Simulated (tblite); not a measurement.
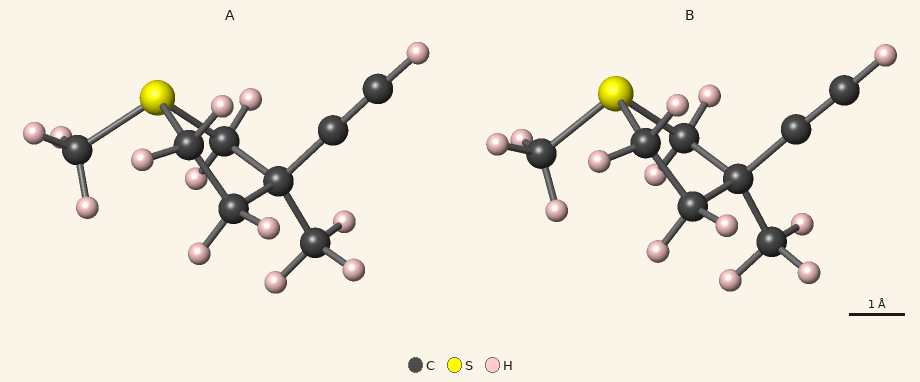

Two geometries of C8H13S (charge +1), drawn at one scale. One is the start of a relaxation, the other its converged end. The picture is a ball-and-stick view, seen from a free direction.

Method: GFN2-xTB geometry optimisation, gas phase (tblite 0.8.0). 

Which one is relaxed?

Structure A is the relaxed one. The energy falls by 0.120 eV in 85 geometry steps. The largest move after the best rigid fit is that of an H atom, 0.22 Å. Largest moves by element: H 0.22 Å, C 0.13 Å, S 0.08 Å. Some distances before and after: C–C 1.483 → 1.458 Å, C–S 1.852 → 1.828 Å, C–H 1.106 → 1.087 Å, C–C 1.515 → 1.530 Å. Bond angles that change, for instance: C–S–C 96.0° → 100.6°, C–S–C 96.6° → 100.9°, C–C–H 111.9° → 114.4°.

The GFN2-xTB geometry optimisation behind this (22 atoms in its input) needed 1.3 s on one thread of Intel Xeon at 2.7 GHz, with a peak memory of 0.18 GiB. The host was shared with other jobs.
